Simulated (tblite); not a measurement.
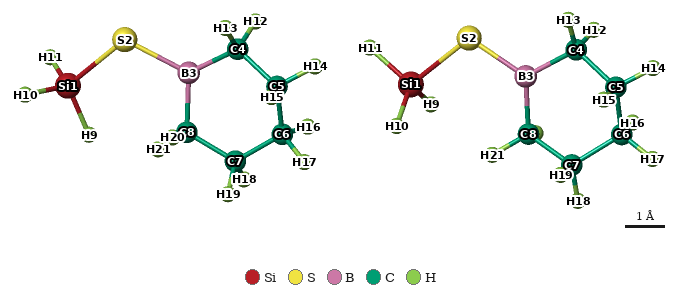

Two geometries of C₅H₁₃BSSi, drawn at one scale. One is the start of a relaxation, the other its converged end. Style: ball-and-stick. Shown at a tilt.

Level of theory: GFN2-xTB geometry optimisation, gas phase (tblite 0.8.0). 

Which one is relaxed?

The right one is the relaxed one. Over 151 geometry steps the energy falls by 1.016 eV. The largest moves after the best rigid fit, 1.16 Å, are those of H10 and H11. Largest moves by element: H 1.16 Å, C 0.37 Å, B 0.15 Å, S 0.14 Å, Si 0.08 Å. Near-neighbour distances that change, for instance: S2–B3 1.875 → 1.786 Å, C4–C5 1.486 → 1.534 Å, C4–H13 1.139 → 1.092 Å, C5–C6 1.483 → 1.526 Å. Among the angles between lasting bonds that change: C6–C7–C8 119.8° → 111.6°, C5–C6–C7 118.7° → 110.7°, S2–B3–C8 115.3° → 122.8°. Groups turn about Si1–S2 by about 55°, C7–C8 by about 50°, C6–C7 by about 45°. The run took 2.3 s on 1 thread of Arm Neoverse N1, on a shared host.
